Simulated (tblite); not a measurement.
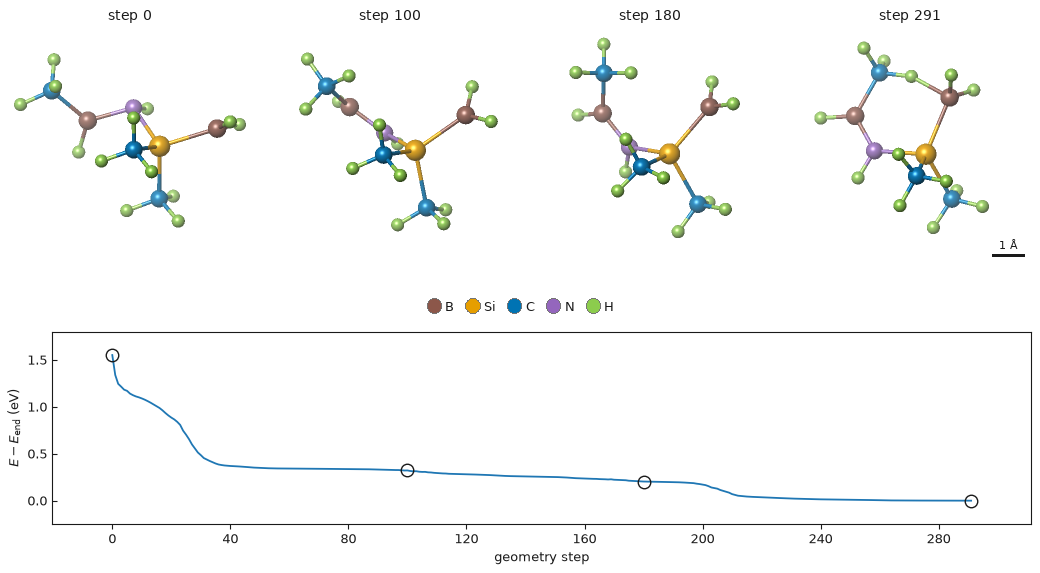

Frames of a relaxation of C₃H₁₃B₂NSi, marked on the history of the run. A ball-and-stick model, seen from a free direction.

Method: GFN2-xTB geometry optimisation, gas phase in tblite 0.8.0. 

Q: What happens along the run?

A: Over 291 geometry steps the energy falls by 1.551 eV. The atom that moves furthest after the best rigid fit is an H atom (3.44 Å). Largest moves by element: H 3.44 Å, N 1.91 Å, B 1.83 Å, C 1.71 Å, Si 0.53 Å. Near-neighbour distances that change, for instance: B–H 5.328 → 1.541 Å, B–N 1.524 → 1.383 Å, C–Si 1.873 → 1.920 Å, B–Si 1.930 → 1.967 Å. Among the angles between lasting bonds that change: Si–N–B 108.6° → 127.7°, B–N–H 107.6° → 117.5°, B–Si–C 109.0° → 118.1°. Among other motions, groups turn about B–C by about 60°. Cost: 3.7 s on 1 thread of Arm Neoverse N1 (shared host). From step 0 to 100: an H atom moves most (1.89 Å), energy −1.229 eV. From step 100 to 180: an H atom moves most (1.44 Å), energy −0.118 eV. From step 180 to 291: an H atom moves most (1.82 Å), energy −0.204 eV.
